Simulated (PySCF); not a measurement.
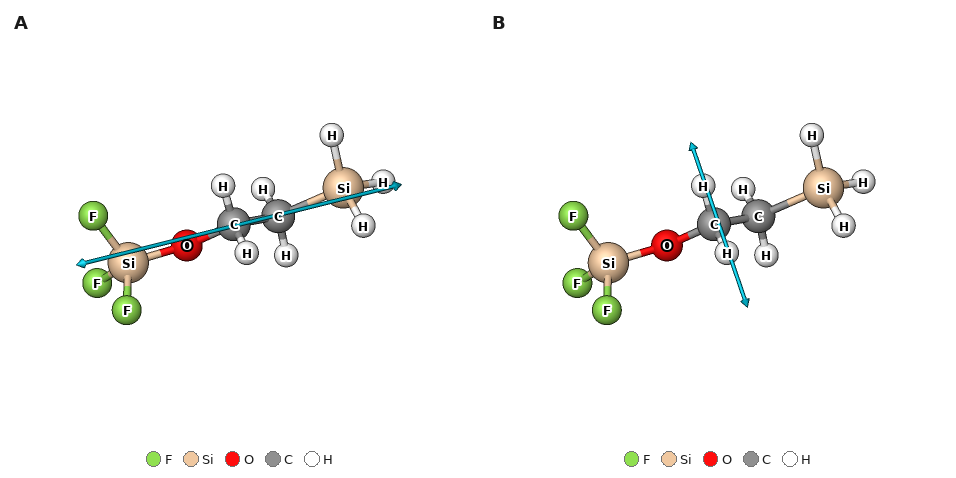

The double arrows show the directions of two transition dipoles from the ground state (lengths mean nothing). Computed geometry: GFN2-xTB optimisation. No frequency run is at hand to confirm it as a minimum. Method: TDDFT PBE0/def2-SVPD, vertical, gas phase, core orbitals frozen in the response (PySCF 2.14.0).

Question. One belongs to singlet state 4 and one to singlet state 6. Which is which?

Answer. A: state 6, 8.77 eV (141 nm), oscillator strength 0.066, of mixed character, with the largest part HOMO → LUMO+1 (weight 0.39).
B: state 4, 8.68 eV (143 nm), oscillator strength 0.016, of mixed character, with the largest part HOMO−1 → LUMO+1 (weight 0.42).

The geometry is semi-empirical. Around Si such bond lengths and angles can be off by a tenth of an ångström or more and by several degrees, and values that hang on the shape move with them.

Run time: a run of the TDDFT PBE0/def2-SVPD calculation behind this (15 atoms in its input) needed 56 s on one thread of Intel Xeon Platinum 8259CL, with a peak memory of 0.93 GiB. The host was shared, so the time is rough.
